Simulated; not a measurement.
## A small benchmark: atomisation enthalpy at 298 K

8 molecules with nitrogen; the atomisation enthalpy at 298 K in kJ/mol, computed less measured. Shapes, held fixed at every level: PBE0-D4/def2-TZVP. Flexible molecules stand in one conformer, not always the lowest. Thermal terms are harmonic and unscaled (PBE0-D4/def2-TZVP); the spin-orbit lowering of the free atoms is taken from their spectra. Programs: an electronic-structure code. Measured values: Active Thermochemical Tables, CRC Handbook of Chemistry and Physics, NIST-JANAF tables.

Levels: A = HF/def2-SVP; B = B2PLYP/def2-TZVPP; C = CCSD(T)/def2-TZVPP.

```
                      molecule  from tabulated heats      A    B     C
        HCN (hydrogen cyanide)                  1278   -472   -4   -50
             NOF (SMILES O=NF)                   867   -655  +16   -38
            C2H5NO (acetamide)                  3484  -1064  -29  -112
C2H4N2S2 (SMILES NC(=S)C(N)=S)                  3722  -1393  -47  -168
      C3H7N (cyclopropylamine)                  4072  -1139  -39  -113
        C3H9N (isopropylamine)                  4669  -1247  -46  -116
    C5H7N (SMILES Cc1ccc[nH]1)                  5509  -1495  -43  -163
     C6H9N (SMILES N#CC1CCCC1)                  6692  -1779  -79  -190
```

Problem. Sum up the errors.

Solution. 
| level | kind | mean error | mean absolute error | worst case |
| --- | --- | --- | --- | --- |
| HF/def2-SVP | Hartree–Fock | -1155.5 | 1155.5 | C6H9N |
| B2PLYP/def2-TZVPP | double hybrid | -33.9 | 37.9 | C6H9N |
| CCSD(T)/def2-TZVPP | coupled cluster or CI | -118.8 | 118.8 | C6H9N |

On this set B2PLYP/def2-TZVPP has the smallest mean absolute error and HF/def2-SVP the largest. HF/def2-SVP is too low in 8 of 8; B2PLYP/def2-TZVPP is too low in 7 of 8; CCSD(T)/def2-TZVPP is too low in 8 of 8. The tabulated value of NOF is in doubt (older tables, estimates, or at odds with other calculations) and kept here. Over the 7 molecules whose values aren't doubted the mean absolute errors are A 1227.0; B 41.0; C 130.3. For HF/def2-SVP and B2PLYP/def2-TZVPP and CCSD(T)/def2-TZVPP the error grows with the size of the molecule. Hartree–Fock lacks correlation and underbinds. Correlated wave functions converge slowly with the basis. The set is small.

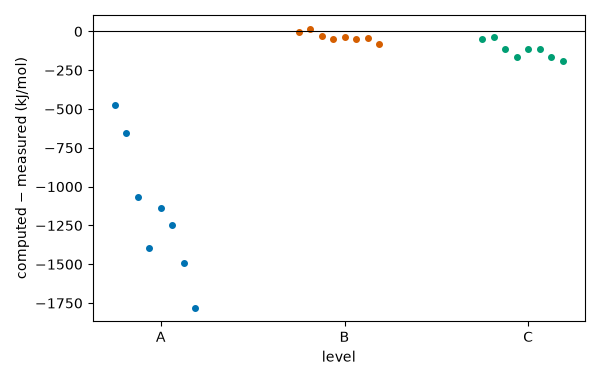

Errors of each level, one point a molecule.

Cost: 32 timed runs behind this (inputs of 3 to 16 atoms) needed 0.25 s to 4.2 min of wall time each (median 8 s), on 2 to 4 threads of various AMD EPYC, Arm Neoverse and Intel Xeon processors (where recorded), plus one NVIDIA H100 GPU for 4 of the runs. Of these: CCSD(T)/def2-SVP single point (8 runs), 0.25 to 9 s each on 2 to 4 threads, plus one NVIDIA H100 GPU for one of the runs; CCSD(T)/def2-TZVPP single point (8 runs), 0.6 s to 4.2 min each on 2 to 4 threads, plus one NVIDIA H100 GPU for one of the runs; PBE0-D4/def2-TZVP vibrational analysis (8 runs), 3.6 s to 4.1 min each on 2 to 4 threads, plus one NVIDIA H100 GPU for one of the runs. This isn't a like-for-like benchmark. Some hosts and some GPUs were shared, and the program was a development build.
